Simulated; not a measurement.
Single-point calculation of Pt

The run: single-point calculation of Pt (Fm-3m, 1 atom in the cell). Method and program: DFT, r2SCAN, plane waves, PAW, no spin polarisation.

Figures and captions count atoms from 1; the log counts them from 0 in places.

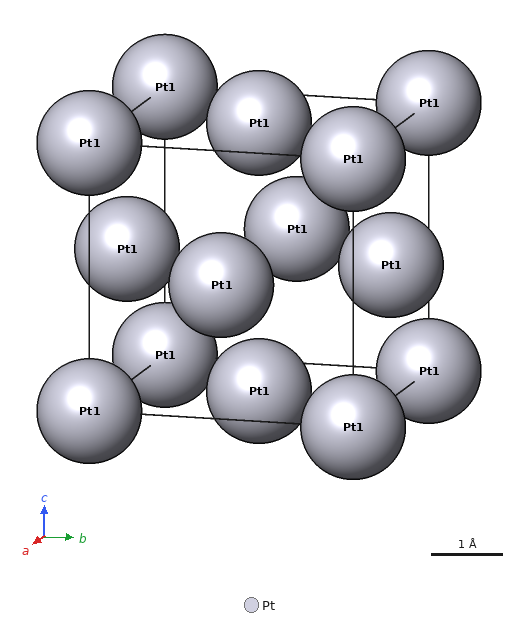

*The structure as given in the input (spheres-only view of the cell 4 times as large as that of the calculation, set on its symmetry axes, seen slightly off an axis; atoms are numbered from 1 in the order of the input). An atom can appear more than once, as a periodic image.*

## Input
```yaml
crystal:
  lattice:
    - [0.0, 1.9600012148, 1.9600012148]
    - [1.9600012148, 0.0, 1.9600012148]
    - [1.9600012148, 1.9600012148, 0.0]
  atoms:
    - { symbol: Pt, position: [0.0, 0.0, 0.0] }
basis:
  ecutwfc: "600 eV"
  ecutrho_ratio: 4
kpoints:
  mp_grid: { grid: [14, 14, 14] }
hamiltonian:
  xc: r2scan
scf:
  occupations: { method: methfessel_paxton, width: 0.005 }
output:
  forces: true
  stress: true
  write_density: true
  write_potential: true
  elf: true
  volumetric_format: npy
```

Machine: 4 threads of Intel Xeon (Granite Rapids), 32 GiB of memory available, shared host.

Launched with:
```bash
dft run input.yaml --threads 4 --pin off --max-ram 9216MiB --backend cpu --events-out ev --progress --plain --runs-dir out
```

## Output
```
Engine: dft, x86_64-unknown-linux-gnu
Pseudopotentials: kind: paw
Pseudopotential: Pt, paw, valence charge 18, recommended cutoff 500 eV (meta_gga), Pt.paw
Functional definition: r2SCAN
  parameter k0 = 0.174
  parameter k1 = 0.065
  parameter a1 = 4.9479
  exchange = r2scan_x(k0 = k0, k1 = k1, a1 = a1)
  correlation = r2scan_c
Crystal: 1 atoms, lattice volume = 15.059 Å³
Basis set: ecut = 600 eV, 531 PW (Γ), exchange–correlation on 96×96×96 points (64 copies of the dense FFT grid, shifted against one another)
Bands: 13, of which v1, the nominal top of the filled ones, is band 9 counted from 1 (8 counted from 0)
Symmetry: 48 space group operations
Space group: Fm-3m (ITA 225), of the structure as read, at distance tolerance 2.5e-5 Å
k-points: 104 of 2744
Non-local potential: Pt, projectors of the file, l = 0: 3, l = 1: 2, l = 2: 2, l = 3: 1
PAW form: soft (Blöchl's): semilocal exchange-correlation on the pseudo side does not see the compensation charge
PAW frozen core: Pt, regenerated for the run's functional (the file was generated under x = pbe(κ = 0.804, μ = 0.2195149727645171), c = pbe(β = 0.06672455060314922))
PAW one-centre angular grid: Pt, 590 points (default); XC on 160 Gauss nodes
Initial density: superposition of atomic densities (neutral atoms: chi_scale 0, normalization atom), corrected by the library's trained network
Initial wavefunctions: pseudopotential atomic-orbital guess
Functional: x = r2scan, c = r2scan; τ floored in thin density (d = 2e-4 eV/Å³)
SCF iter   1: F=—  HF=-12536.787406 eV  |F-HF|=—  |Δ(HF+E_count)|=         —  Δρ=1.39e-2  dr2=2.03e-2  dr2_τ=1.11e-2  ethr=1.77e-3  ⟨swp⟩=5.2  Hψ=7694  notcnv=0
preconditioner: auto → none  [insulator: Δε(μ)=0.004 eV  Ē_g=14.948 eV  σ=0.005 eV  W_gap=0.59  n_scr=8 (ndim 8)  ℏωp=30.3 eV  f_vac=0.000  D(μ)=8.82/eV (n_scr^D=282)  ε∞_Penn≈5.1]
SCF iter   2: F=—  HF=-12536.792410 eV  |F-HF|=—  |Δ(HF+E_count)|=   5.00e-3  S|Δr|=    0.00e0  Δρ=5.41e-3  dr2=1.20e-3  dr2_τ=1.11e-3  ethr=1.13e-4  ⟨swp⟩=2.4  Hψ=2989  notcnv=0  defer=28
SCF iter   3: F=—  HF=-12536.792844 eV  |F-HF|=—  |Δ(HF+E_count)|=   4.34e-4  S|Δr|=    0.00e0  Δρ=2.75e-3  dr2=2.83e-4  dr2_τ=3.09e-5  ethr=6.65e-6  ⟨swp⟩=2.4  Hψ=2280  notcnv=0  defer=28
SCF iter   4: F=—  HF=-12536.792995 eV  |F-HF|=—  |Δ(HF+E_count)|=   1.51e-4  S|Δr|=    0.00e0  Δρ=7.14e-4  dr2=1.67e-5  dr2_τ=3.78e-6  ethr=1.57e-6  ⟨swp⟩=2.0  Hψ=2218  notcnv=0  defer=28
SCF iter   5: F=—  HF=-12536.793017 eV  |F-HF|=—  |Δ(HF+E_count)|=   2.18e-5  S|Δr|=    0.00e0  Δρ=1.12e-4  dr2=4.05e-7  dr2_τ=9.34e-8  ethr=9.25e-8  ⟨swp⟩=2.3  Hψ=2266  notcnv=0  defer=28
SCF iter   6: F=-12536.793018 eV  HF=-12536.793018 eV  |F-HF|=5.00e-9  |Δ(HF+E_count)|=   6.93e-7  S|Δr|=    0.00e0  Δρ=1.51e-5  dr2=8.33e-9  dr2_τ=2.01e-9  ethr=5.56e-10  ⟨swp⟩=9.6  Hψ=9160  notcnv=0
SCF 1 converged in 6 iterations: F = -12536.793018 eV  dr2 = 8.33e-9
  greatest PAW one-centre occupation: 1.000 electrons in one spin orbital (limit 2), on the Pt atom at site 0 (counted from 0), in its partial waves of l = 0
SCF converged after 6 iterations
Stability not checked: this state was not tested for a lower state beside it, because cold or Methfessel-Paxton smearing, or corrected tetrahedra, fill the levels in a way that the test cannot read (fill_not_monotonic; see scf.lower_state_search)
Free energy (F): -12536.793018 eV
Harris-Foulkes:  -12536.793018 eV  (|F-HF|=5.00e-9)
Internal energy: -12536.793019 eV  (E = F + TS)
E sigma→0 (E₀):  -12536.793018 eV
Entropy (-TS):   0.000001 eV (0.001 meV/atom)
Fermi energy:    23.148416 eV
--- Per-component energies (eV) ---
  E_band       = -146.492181
  E_kinetic    = 638.467759
  E_local      = -1463.737049  (includes V_loc(G=0)·N_el)
  E_nonlocal   = 202.000331
  E_hartree    = 545.458537
  E_xc         = -250.449048
  E_vxc        = -338.012008  (∫ρ·V_xc dr)
  E_paw        = -9479.910246  (= ΣΔE_a)
  E_vpaw       = -297.711801  (= ΣTr[D̂ρ^β])
  E_aug_tail   = 0.000104  (compensation charges beyond the density's cutoff)
  E_vtau       = 21.582848  (kinetic-family band-sum trace: ∫τ·v_τ [+ j·A + Jᵃ·Aᵃ] dr)
  E_ewald      = -2728.391913
  E_core_change = -0.231494  (= ΣΔE_core)
  E_smearing   = 0.000001  (= −TS)
  E_closure    = 0.000000  (closes the sum)
  Σ components = -12536.793018   (vs F -12536.793018, Δ=0.00e0)
--- Forces (eV/Å), atoms counted from 1 ---
  atom   1  Pt     0.00000000     0.00000000    -0.00000000
  max |Σ_I F_I| component: 3.29e-32 eV/Å
--- Stress (GPa, compression-positive) ---
        4.108363      -0.000000       0.000000
        0.000000       4.108363      -0.000000
        0.000000       0.000000       4.108363
  P = ⅓ Tr σ = 4.1084 GPa (41.084 kbar)
--- Band table (eV; the first three rows and the last of 104) ---
  k-point 0: bands = ["-77.3922", "-30.7630", "-30.7630", "-30.7630", "12.6850", "19.2433", "19.2433", "19.2433", "21.4134", "21.4134", "38.5182", "43.6911", "43.6911"]
  k-point 1: bands = ["-77.3903", "-30.7890", "-30.7667", "-30.7667", "12.8998", "19.1500", "19.3276", "19.3276", "21.3682", "21.3682", "38.8435", "42.6735", "44.0129"]
  k-point 2: bands = ["-77.3850", "-30.8617", "-30.7771", "-30.7771", "13.5084", "18.9400", "19.5217", "19.5217", "21.3048", "21.3048", "39.6561", "40.7054", "44.9286"]
  k-point 103: bands = ["-77.3413", "-31.1366", "-31.0714", "-30.9600", "17.2163", "17.8957", "19.1001", "21.1965", "23.7056", "30.8018", "30.9333", "32.7847", "35.8860"]
```

## File rho_z.tsv
```
# z_ang	rho[e/angstrom^3]
# format = dft-planar-average/11
# lattice	0.000000000	1.960001215	1.960001215
# lattice	1.960001215	0.000000000	1.960001215
# lattice	1.960001215	1.960001215	0.000000000
# sites	1
# site	78	0.000000000	0.000000000	0.000000000
0.000000	2.343120e0
0.115494	2.297179e0
0.230988	2.161188e0
0.346483	1.943273e0
0.461977	1.663320e0
0.577471	1.353586e0
0.692965	1.051742e0
0.808459	7.908357e-1
0.923953	5.904919e-1
1.039448	4.545819e-1
1.154942	3.737728e-1
1.270436	3.322879e-1
1.385930	3.193368e-1
1.501424	3.322879e-1
1.616919	3.737728e-1
1.732413	4.545819e-1
1.847907	5.904919e-1
1.963401	7.908357e-1
2.078895	1.051742e0
2.194389	1.353586e0
2.309884	1.663320e0
2.425378	1.943273e0
2.540872	2.161188e0
2.656366	2.297179e0
```

## File v_z.tsv
```
# z_ang	v_es[eV]	v_tot[eV]
# format = dft-planar-average/11
# xc	r2scan
# density_cutoff_ev	2400
# datasets	Pt=:simpson_from_first_knot:soft:shift=0
# lattice	0.000000000	1.960001215	1.960001215
# lattice	1.960001215	0.000000000	1.960001215
# lattice	1.960001215	1.960001215	0.000000000
# sites	1
# site	78	0.000000000	0.000000000	0.000000000
0.000000	-8.855516e-1	-1.963339e1
0.115494	-4.820691e-1	-1.912785e1
0.230988	7.004693e-1	-1.763629e1
0.346483	2.585129e0	-1.523461e1
0.461977	5.060479e0	-1.204131e1
0.577471	7.987424e0	-8.192525e0
0.692965	1.119023e1	-3.909991e0
0.808459	1.443821e1	3.985471e-1
0.923953	1.744346e1	4.324347e0
1.039448	1.990496e1	7.623938e0
1.154942	2.160856e1	1.001408e1
1.270436	2.252666e1	1.127044e1
1.385930	2.279922e1	1.160707e1
1.501424	2.252666e1	1.127044e1
1.616919	2.160856e1	1.001408e1
1.732413	1.990496e1	7.623938e0
1.847907	1.744346e1	4.324347e0
1.963401	1.443821e1	3.985471e-1
2.078895	1.119023e1	-3.909991e0
2.194389	7.987424e0	-8.192525e0
2.309884	5.060479e0	-1.204131e1
2.425378	2.585129e0	-1.523461e1
2.540872	7.004693e-1	-1.763629e1
2.656366	-4.820691e-1	-1.912785e1
```

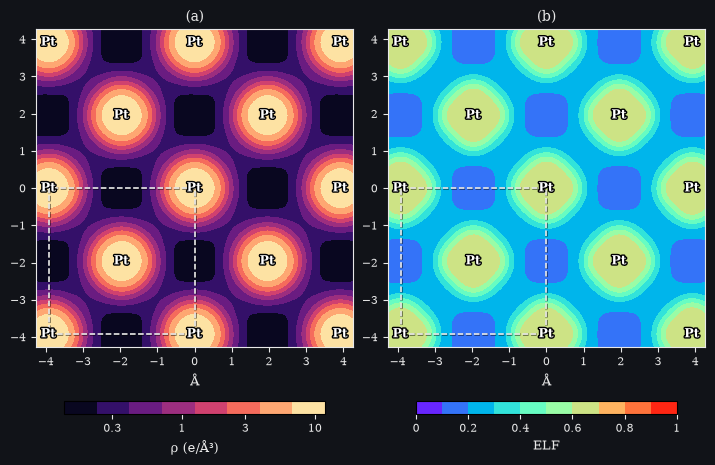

*(a) valence electron density; (b) ELF on the (100) plane of the conventional cell.*

The section cuts through Pt sites. Pt–Pt (2.77 Å): ρ is about 0.37 e/Å³ halfway; the ELF is about 0.30 at the midpoint. Away from the nuclei the density in this plane falls to 0.13 e/Å³ at its lowest. The strong features right at Pt lie inside the PAW spheres (semicore, d or f shells) and say nothing about bonding. Core electrons are frozen (PAW), so the fields are smoothed inside the atomic spheres.

## Results in brief

- outcome: converged
- space group (tolerance 0.01 Å): Fm-3m (225)
- electrons treated: 18
- free energy: −12536.7930 eV
- Fermi energy: 23.148 eV
- pressure: 4.11 GPa
- largest force (length of the vector): under 0.001 eV/Å
- wall time: 0.8 s (CPU time 2.3 s)
- peak memory: 0.4 GiB

## Remarks

Settings chosen away from the usual ones: scf.occupations.method = "methfessel_paxton", scf.occupations.width = 0.005, basis.ecutwfc = "600 eV". Spin–orbit coupling is left out, which matters for Pt.
